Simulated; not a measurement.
# Run report: ZrNH₃ClF₃, molecular dynamics (part 1 of 3)

The run: molecular dynamics of ZrNH₃ClF₃. Method and program: RKS B3LYP-D4/def2-SVP.

It belongs to a series of runs on one base structure; here: dynamics from the highest image of the converged band. Figures and captions count atoms from 1; the log counts them from 0 in places.

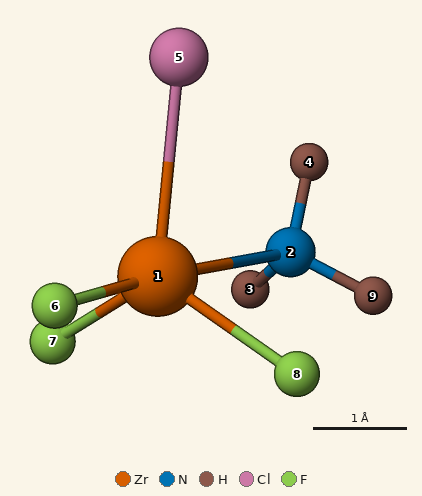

Figure 1. The structure as given in the input (ball-and-stick view, seen at a tilt; atoms are numbered from 1 in the order of the input). Sticks mark near contacts.

## Input
```yaml
crystal:
  periodic: [false, false, false]
  atoms:
    - { symbol: Zr, position_ang: [0.043273, 0.594216, -0.039001] }
    - { symbol: "N", position_ang: [0.480142, 0.06197, 2.327748] }
    - { symbol: H, position_ang: [-0.306594, -0.441911, 2.743904] }
    - { symbol: H, position_ang: [1.310901, -0.520822, 2.451286] }
    - { symbol: Cl, position_ang: [2.096692, -0.589683, -0.381272] }
    - { symbol: F, position_ang: [-0.392965, 1.06252, -1.840552] }
    - { symbol: F, position_ang: [-1.513071, -0.443922, 0.386381] }
    - { symbol: F, position_ang: [0.153889, 2.35694, 0.710354] }
    - { symbol: H, position_ang: [0.622134, 0.911591, 2.879049] }
basis:
  gaussian: { orbitals: def2-SVP }
hamiltonian:
  xc: b3lyp
  dispersion: d4
md:
  timestep: 0.5
  n_steps: 200
  ensemble: nve
  temperature: 100.0
  initial_velocities: maxwell_boltzmann
  seed: 9439
```

Launched with:
```bash
dft run input.yaml --threads 4 --pin off --max-ram 5120MiB --backend cpu --events-out ev --progress --plain --runs-dir out
```

## Log
```
Engine: dft, aarch64-unknown-linux-gnu
Functional definition: B3LYP
  parameter a0 = 0.2
  parameter ax = 0.72
  parameter ac = 0.81
  exchange = (1 - a0 - ax)*slater_x + ax*b88_x + a0*exact_x
  correlation = (1 - ac)*vwn_rpa_c + ac*lyp_c
1267 factors; integrals over basis functions are off by at most 3.2e-4 eV
mean field evaluation 1: about -23481.9869 eV, gradient 7.7e1 eV
mean field evaluation 2: about -23440.6890 eV, gradient 1.8e2 eV
mean field evaluation 4: about -23492.0869 eV, gradient 8.8e0 eV
mean field evaluation 8: about -23492.2637 eV, gradient 2.0e-1 eV
mean field evaluation 16: about -23492.2638 eV, gradient 3.7e-5 eV
mean field -23492.26375304 eV, -863.3247692959 hartree, gradient 3.7e-5 eV, S^2 0.000000; 0 other end points of the search recorded, 0 dependent functions left out
the calculation of the forces begins
reference -23492.26408955 eV, -863.3247816626 hartree; 33, 33 occupied and 87, 87 virtual orbitals, 1267 factors
md step     0: t =     0.00 fs  T =   100.0 K  F+E_penalty+E_count = -23492.59740018 eV  E_kin = 0.090482 eV  conserved = -23492.50691818 eV  (28 SCF iters)
these checks for a lower state are left out or cut short: starts, cluster_reference, orbital_swaps, neighbouring_geometries, increment
1267 factors; integrals over basis functions are off by at most 3.3e-4 eV
mean field -23492.26343869 eV, -863.3247577436 hartree, gradient 1.2e-5 eV, S^2 0.000000; 0 other end points of the search recorded, 0 dependent functions left out
the calculation of the forces begins
reference -23492.26377522 eV, -863.3247701110 hartree; 33, 33 occupied and 87, 87 virtual orbitals, 1267 factors
md step     1: t =     0.50 fs  T =    99.5 K  F+E_penalty+E_count = -23492.59696140 eV  E_kin = 0.090051 eV  conserved = -23492.50691014 eV  (25 SCF iters, 3 dispersion substeps)
[... from here on the SCF iterations and repeated set-up lines of each step are left out, up to the last step ...]
md step     2: t =     1.00 fs  T =    98.1 K  F+E_penalty+E_count = -23492.59566347 eV  E_kin = 0.088775 eV  conserved = -23492.50688855 eV  (25 SCF iters, 3 dispersion substeps)
md step     3: t =     1.50 fs  T =    96.1 K  F+E_penalty+E_count = -23492.59384305 eV  E_kin = 0.086981 eV  conserved = -23492.50686169 eV  (25 SCF iters, 3 dispersion substeps)
md step     4: t =     2.00 fs  T =    94.0 K  F+E_penalty+E_count = -23492.59192075 eV  E_kin = 0.085081 eV  conserved = -23492.50683931 eV  (25 SCF iters, 3 dispersion substeps)
md step     5: t =     2.50 fs  T =    92.2 K  F+E_penalty+E_count = -23492.59024802 eV  E_kin = 0.083419 eV  conserved = -23492.50682893 eV  (25 SCF iters, 3 dispersion substeps)
md step     6: t =     3.00 fs  T =    90.8 K  F+E_penalty+E_count = -23492.58898862 eV  E_kin = 0.082155 eV  conserved = -23492.50683331 eV  (25 SCF iters, 3 dispersion substeps)
md step     7: t =     3.50 fs  T =    89.8 K  F+E_penalty+E_count = -23492.58807477 eV  E_kin = 0.081225 eV  conserved = -23492.50684973 eV  (25 SCF iters, 3 dispersion substeps)
md step     8: t =     4.00 fs  T =    88.8 K  F+E_penalty+E_count = -23492.58725081 eV  E_kin = 0.080380 eV  conserved = -23492.50687077 eV  (25 SCF iters, 3 dispersion substeps)
md step     9: t =     4.50 fs  T =    87.6 K  F+E_penalty+E_count = -23492.58618950 eV  E_kin = 0.079302 eV  conserved = -23492.50688706 eV  (25 SCF iters, 3 dispersion substeps)
md step    10: t =     5.00 fs  T =    85.9 K  F+E_penalty+E_count = -23492.58463912 eV  E_kin = 0.077748 eV  conserved = -23492.50689076 eV  (24 SCF iters, 3 dispersion substeps)
md step    11: t =     5.50 fs  T =    83.6 K  F+E_penalty+E_count = -23492.58254490 eV  E_kin = 0.075666 eV  conserved = -23492.50687903 eV  (24 SCF iters, 3 dispersion substeps)
md step    12: t =     6.00 fs  T =    80.9 K  F+E_penalty+E_count = -23492.58009184 eV  E_kin = 0.073236 eV  conserved = -23492.50685578 eV  (24 SCF iters, 3 dispersion substeps)
md step    13: t =     6.50 fs  T =    78.3 K  F+E_penalty+E_count = -23492.57764268 eV  E_kin = 0.070812 eV  conserved = -23492.50683052 eV  (25 SCF iters, 3 dispersion substeps)
md step    14: t =     7.00 fs  T =    76.0 K  F+E_penalty+E_count = -23492.57558977 eV  E_kin = 0.068775 eV  conserved = -23492.50681437 eV  (25 SCF iters, 3 dispersion substeps)
md step    15: t =     7.50 fs  T =    74.5 K  F+E_penalty+E_count = -23492.57418325 eV  E_kin = 0.067368 eV  conserved = -23492.50681483 eV  (24 SCF iters, 3 dispersion substeps)
md step    16: t =     8.00 fs  T =    73.6 K  F+E_penalty+E_count = -23492.57341559 eV  E_kin = 0.066584 eV  conserved = -23492.50683204 eV  (24 SCF iters, 3 dispersion substeps)
md step    17: t =     8.50 fs  T =    73.1 K  F+E_penalty+E_count = -23492.57301920 eV  E_kin = 0.066160 eV  conserved = -23492.50685871 eV  (24 SCF iters, 3 dispersion substeps)
md step    18: t =     9.00 fs  T =    72.6 K  F+E_penalty+E_count = -23492.57257893 eV  E_kin = 0.065695 eV  conserved = -23492.50688359 eV  (25 SCF iters, 3 dispersion substeps)
md step    19: t =     9.50 fs  T =    71.6 K  F+E_penalty+E_count = -23492.57170629 eV  E_kin = 0.064810 eV  conserved = -23492.50689659 eV  (25 SCF iters, 3 dispersion substeps)
md step    20: t =    10.00 fs  T =    70.0 K  F+E_penalty+E_count = -23492.57019624 eV  E_kin = 0.063303 eV  conserved = -23492.50689301 eV  (25 SCF iters, 3 dispersion substeps)
md step    21: t =    10.50 fs  T =    67.7 K  F+E_penalty+E_count = -23492.56810184 eV  E_kin = 0.061227 eV  conserved = -23492.50687490 eV  (25 SCF iters, 3 dispersion substeps)
md step    22: t =    11.00 fs  T =    65.0 K  F+E_penalty+E_count = -23492.56570384 eV  E_kin = 0.058854 eV  conserved = -23492.50684973 eV  (30 SCF iters, 3 dispersion substeps)
md step    23: t =    11.50 fs  T =    62.5 K  F+E_penalty+E_count = -23492.56339564 eV  E_kin = 0.056569 eV  conserved = -23492.50682693 eV  (24 SCF iters, 3 dispersion substeps)
md step    24: t =    12.00 fs  T =    60.5 K  F+E_penalty+E_count = -23492.56153401 eV  E_kin = 0.054719 eV  conserved = -23492.50681475 eV  (23 SCF iters, 3 dispersion substeps)
md step    25: t =    12.50 fs  T =    59.1 K  F+E_penalty+E_count = -23492.56031073 eV  E_kin = 0.053494 eV  conserved = -23492.50681705 eV  (24 SCF iters, 3 dispersion substeps)
md step    26: t =    13.00 fs  T =    58.4 K  F+E_penalty+E_count = -23492.55969050 eV  E_kin = 0.052858 eV  conserved = -23492.50683229 eV  (24 SCF iters, 3 dispersion substeps)
md step    27: t =    13.50 fs  T =    58.1 K  F+E_penalty+E_count = -23492.55943509 eV  E_kin = 0.052581 eV  conserved = -23492.50685410 eV  (25 SCF iters, 3 dispersion substeps)
md step    28: t =    14.00 fs  T =    57.8 K  F+E_penalty+E_count = -23492.55920505 eV  E_kin = 0.052332 eV  conserved = -23492.50687322 eV  (25 SCF iters, 3 dispersion substeps)
md step    29: t =    14.50 fs  T =    57.3 K  F+E_penalty+E_count = -23492.55870436 eV  E_kin = 0.051823 eV  conserved = -23492.50688110 eV  (25 SCF iters, 3 dispersion substeps)
md step    30: t =    15.00 fs  T =    56.3 K  F+E_penalty+E_count = -23492.55781263 eV  E_kin = 0.050939 eV  conserved = -23492.50687364 eV  (25 SCF iters, 3 dispersion substeps)
md step    31: t =    15.50 fs  T =    55.0 K  F+E_penalty+E_count = -23492.55664871 eV  E_kin = 0.049796 eV  conserved = -23492.50685318 eV  (25 SCF iters, 3 dispersion substeps)
md step    32: t =    16.00 fs  T =    53.8 K  F+E_penalty+E_count = -23492.55553201 eV  E_kin = 0.048704 eV  conserved = -23492.50682821 eV  (25 SCF iters, 3 dispersion substeps)
md step    33: t =    16.50 fs  T =    53.1 K  F+E_penalty+E_count = -23492.55484927 eV  E_kin = 0.048039 eV  conserved = -23492.50681011 eV  (25 SCF iters, 3 dispersion substeps)
md step    34: t =    17.00 fs  T =    53.1 K  F+E_penalty+E_count = -23492.55488031 eV  E_kin = 0.048073 eV  conserved = -23492.50680756 eV  (24 SCF iters, 3 dispersion substeps)
md step    35: t =    17.50 fs  T =    54.0 K  F+E_penalty+E_count = -23492.55566353 eV  E_kin = 0.048841 eV  conserved = -23492.50682254 eV  (24 SCF iters, 3 dispersion substeps)
md step    36: t =    18.00 fs  T =    55.4 K  F+E_penalty+E_count = -23492.55696534 eV  E_kin = 0.050116 eV  conserved = -23492.50684931 eV  (25 SCF iters, 3 dispersion substeps)
md step    37: t =    18.50 fs  T =    56.9 K  F+E_penalty+E_count = -23492.55836913 eV  E_kin = 0.051492 eV  conserved = -23492.50687705 eV  (25 SCF iters, 3 dispersion substeps)
md step    38: t =    19.00 fs  T =    58.1 K  F+E_penalty+E_count = -23492.55944169 eV  E_kin = 0.052547 eV  conserved = -23492.50689510 eV  (25 SCF iters, 3 dispersion substeps)
md step    39: t =    19.50 fs  T =    58.6 K  F+E_penalty+E_count = -23492.55990014 eV  E_kin = 0.053003 eV  conserved = -23492.50689718 eV  (25 SCF iters, 3 dispersion substeps)
md step    40: t =    20.00 fs  T =    58.4 K  F+E_penalty+E_count = -23492.55971003 eV  E_kin = 0.052826 eV  conserved = -23492.50688379 eV  (25 SCF iters, 3 dispersion substeps)
md step    41: t =    20.50 fs  T =    57.7 K  F+E_penalty+E_count = -23492.55907953 eV  E_kin = 0.052218 eV  conserved = -23492.50686120 eV  (25 SCF iters, 3 dispersion substeps)
md step    42: t =    21.00 fs  T =    56.9 K  F+E_penalty+E_count = -23492.55836207 eV  E_kin = 0.051523 eV  conserved = -23492.50683867 eV  (25 SCF iters, 3 dispersion substeps)
md step    43: t =    21.50 fs  T =    56.5 K  F+E_penalty+E_count = -23492.55791126 eV  E_kin = 0.051086 eV  conserved = -23492.50682484 eV  (25 SCF iters, 3 dispersion substeps)
md step    44: t =    22.00 fs  T =    56.5 K  F+E_penalty+E_count = -23492.55794454 eV  E_kin = 0.051120 eV  conserved = -23492.50682477 eV  (25 SCF iters, 3 dispersion substeps)
md step    45: t =    22.50 fs  T =    57.1 K  F+E_penalty+E_count = -23492.55846405 eV  E_kin = 0.051626 eV  conserved = -23492.50683807 eV  (25 SCF iters, 3 dispersion substeps)
md step    46: t =    23.00 fs  T =    57.9 K  F+E_penalty+E_count = -23492.55926137 eV  E_kin = 0.052402 eV  conserved = -23492.50685928 eV  (25 SCF iters, 3 dispersion substeps)
md step    47: t =    23.50 fs  T =    58.7 K  F+E_penalty+E_count = -23492.56000382 eV  E_kin = 0.053124 eV  conserved = -23492.50687964 eV  (29 SCF iters, 3 dispersion substeps)
md step    48: t =    24.00 fs  T =    59.1 K  F+E_penalty+E_count = -23492.56037195 eV  E_kin = 0.053482 eV  conserved = -23492.50689034 eV  (25 SCF iters, 3 dispersion substeps)
md step    49: t =    24.50 fs  T =    58.9 K  F+E_penalty+E_count = -23492.56019662 eV  E_kin = 0.053310 eV  conserved = -23492.50688629 eV  (25 SCF iters, 3 dispersion substeps)
md step    50: t =    25.00 fs  T =    58.2 K  F+E_penalty+E_count = -23492.55953821 eV  E_kin = 0.052670 eV  conserved = -23492.50686853 eV  (25 SCF iters, 3 dispersion substeps)
md step    51: t =    25.50 fs  T =    57.3 K  F+E_penalty+E_count = -23492.55866919 eV  E_kin = 0.051825 eV  conserved = -23492.50684441 eV  (25 SCF iters, 3 dispersion substeps)
md step    52: t =    26.00 fs  T =    56.5 K  F+E_penalty+E_count = -23492.55795953 eV  E_kin = 0.051135 eV  conserved = -23492.50682474 eV  (25 SCF iters, 3 dispersion substeps)
md step    53: t =    26.50 fs  T =    56.2 K  F+E_penalty+E_count = -23492.55771045 eV  E_kin = 0.050892 eV  conserved = -23492.50681894 eV  (25 SCF iters, 3 dispersion substeps)
md step    54: t =    27.00 fs  T =    56.6 K  F+E_penalty+E_count = -23492.55801125 eV  E_kin = 0.051181 eV  conserved = -23492.50683016 eV  (24 SCF iters, 3 dispersion substeps)
md step    55: t =    27.50 fs  T =    57.3 K  F+E_penalty+E_count = -23492.55868839 eV  E_kin = 0.051834 eV  conserved = -23492.50685442 eV  (25 SCF iters, 3 dispersion substeps)
md step    56: t =    28.00 fs  T =    58.0 K  F+E_penalty+E_count = -23492.55936947 eV  E_kin = 0.052488 eV  conserved = -23492.50688186 eV  (25 SCF iters, 3 dispersion substeps)
md step    57: t =    28.50 fs  T =    58.3 K  F+E_penalty+E_count = -23492.55963354 eV  E_kin = 0.052732 eV  conserved = -23492.50690175 eV  (24 SCF iters, 3 dispersion substeps)
md step    58: t =    29.00 fs  T =    57.8 K  F+E_penalty+E_count = -23492.55917744 eV  E_kin = 0.052271 eV  conserved = -23492.50690689 eV  (24 SCF iters, 3 dispersion substeps)
md step    59: t =    29.50 fs  T =    56.4 K  F+E_penalty+E_count = -23492.55792787 eV  E_kin = 0.051032 eV  conserved = -23492.50689624 eV  (24 SCF iters, 3 dispersion substeps)
md step    60: t =    30.00 fs  T =    54.4 K  F+E_penalty+E_count = -23492.55605786 eV  E_kin = 0.049183 eV  conserved = -23492.50687477 eV  (24 SCF iters, 3 dispersion substeps)
md step    61: t =    30.50 fs  T =    52.0 K  F+E_penalty+E_count = -23492.55390924 eV  E_kin = 0.047058 eV  conserved = -23492.50685109 eV  (24 SCF iters, 3 dispersion substeps)
md step    62: t =    31.00 fs  T =    49.8 K  F+E_penalty+E_count = -23492.55185760 eV  E_kin = 0.045024 eV  conserved = -23492.50683405 eV  (25 SCF iters, 3 dispersion substeps)
md step    63: t =    31.50 fs  T =    47.9 K  F+E_penalty+E_count = -23492.55017328 eV  E_kin = 0.043344 eV  conserved = -23492.50682956 eV  (25 SCF iters, 3 dispersion substeps)
md step    64: t =    32.00 fs  T =    46.5 K  F+E_penalty+E_count = -23492.54892832 eV  E_kin = 0.042090 eV  conserved = -23492.50683851 eV  (25 SCF iters, 3 dispersion substeps)
md step    65: t =    32.50 fs  T =    45.5 K  F+E_penalty+E_count = -23492.54798163 eV  E_kin = 0.041125 eV  conserved = -23492.50685665 eV  (25 SCF iters, 3 dispersion substeps)
md step    66: t =    33.00 fs  T =    44.4 K  F+E_penalty+E_count = -23492.54704702 eV  E_kin = 0.040171 eV  conserved = -23492.50687586 eV  (25 SCF iters, 3 dispersion substeps)
md step    67: t =    33.50 fs  T =    43.0 K  F+E_penalty+E_count = -23492.54582080 eV  E_kin = 0.038934 eV  conserved = -23492.50688721 eV  (25 SCF iters, 3 dispersion substeps)
md step    68: t =    34.00 fs  T =    41.2 K  F+E_penalty+E_count = -23492.54412185 eV  E_kin = 0.037237 eV  conserved = -23492.50688450 eV  (24 SCF iters, 3 dispersion substeps)
md step    69: t =    34.50 fs  T =    38.8 K  F+E_penalty+E_count = -23492.54198777 eV  E_kin = 0.035120 eV  conserved = -23492.50686730 eV  (24 SCF iters, 3 dispersion substeps)
md step    70: t =    35.00 fs  T =    36.3 K  F+E_penalty+E_count = -23492.53968191 eV  E_kin = 0.032840 eV  conserved = -23492.50684152 eV  (24 SCF iters, 3 dispersion substeps)
md step    71: t =    35.50 fs  T =    34.0 K  F+E_penalty+E_count = -23492.53760059 eV  E_kin = 0.030783 eV  conserved = -23492.50681745 eV  (29 SCF iters, 3 dispersion substeps)
md step    72: t =    36.00 fs  T =    32.4 K  F+E_penalty+E_count = -23492.53611412 eV  E_kin = 0.029309 eV  conserved = -23492.50680521 eV  (23 SCF iters, 3 dispersion substeps)
md step    73: t =    36.50 fs  T =    31.6 K  F+E_penalty+E_count = -23492.53541020 eV  E_kin = 0.028600 eV  conserved = -23492.50681017 eV  (23 SCF iters, 3 dispersion substeps)
md step    74: t =    37.00 fs  T =    31.6 K  F+E_penalty+E_count = -23492.53541150 eV  E_kin = 0.028581 eV  conserved = -23492.50683034 eV  (24 SCF iters, 3 dispersion substeps)
md step    75: t =    37.50 fs  T =    32.0 K  F+E_penalty+E_count = -23492.53580583 eV  E_kin = 0.028948 eV  conserved = -23492.50685744 eV  (24 SCF iters, 3 dispersion substeps)
md step    76: t =    38.00 fs  T =    32.4 K  F+E_penalty+E_count = -23492.53617383 eV  E_kin = 0.029293 eV  conserved = -23492.50688072 eV  (24 SCF iters, 3 dispersion substeps)
md step    77: t =    38.50 fs  T =    32.3 K  F+E_penalty+E_count = -23492.53615509 eV  E_kin = 0.029263 eV  conserved = -23492.50689167 eV  (24 SCF iters, 3 dispersion substeps)
md step    78: t =    39.00 fs  T =    31.7 K  F+E_penalty+E_count = -23492.53558061 eV  E_kin = 0.028693 eV  conserved = -23492.50688729 eV  (24 SCF iters, 3 dispersion substeps)
md step    79: t =    39.50 fs  T =    30.6 K  F+E_penalty+E_count = -23492.53452050 eV  E_kin = 0.027650 eV  conserved = -23492.50687072 eV  (26 SCF iters, 3 dispersion substeps)
md step    80: t =    40.00 fs  T =    29.2 K  F+E_penalty+E_count = -23492.53323533 eV  E_kin = 0.026386 eV  conserved = -23492.50684951 eV  (25 SCF iters, 3 dispersion substeps)
md step    81: t =    40.50 fs  T =    27.9 K  F+E_penalty+E_count = -23492.53205826 eV  E_kin = 0.025226 eV  conserved = -23492.50683253 eV  (24 SCF iters, 3 dispersion substeps)
md step    82: t =    41.00 fs  T =    27.0 K  F+E_penalty+E_count = -23492.53125670 eV  E_kin = 0.024430 eV  conserved = -23492.50682647 eV  (24 SCF iters, 3 dispersion substeps)
md step    83: t =    41.50 fs  T =    26.6 K  F+E_penalty+E_count = -23492.53092663 eV  E_kin = 0.024093 eV  conserved = -23492.50683363 eV  (24 SCF iters, 3 dispersion substeps)
md step    84: t =    42.00 fs  T =    26.6 K  F+E_penalty+E_count = -23492.53095656 eV  E_kin = 0.024106 eV  conserved = -23492.50685104 eV  (24 SCF iters, 3 dispersion substeps)
md step    85: t =    42.50 fs  T =    26.7 K  F+E_penalty+E_count = -23492.53107451 eV  E_kin = 0.024203 eV  conserved = -23492.50687149 eV  (25 SCF iters, 3 dispersion substeps)
md step    86: t =    43.00 fs  T =    26.6 K  F+E_penalty+E_count = -23492.53096151 eV  E_kin = 0.024075 eV  conserved = -23492.50688613 eV  (25 SCF iters, 3 dispersion substeps)
```

Cost: the B3LYP-D4/def2-SVP dynamics run behind this (9 atoms in its input) took 7.1 min of wall time on 4 threads of Arm Neoverse V2, with a peak memory of 0.31 GiB. The host was shared, and the program was a development build.
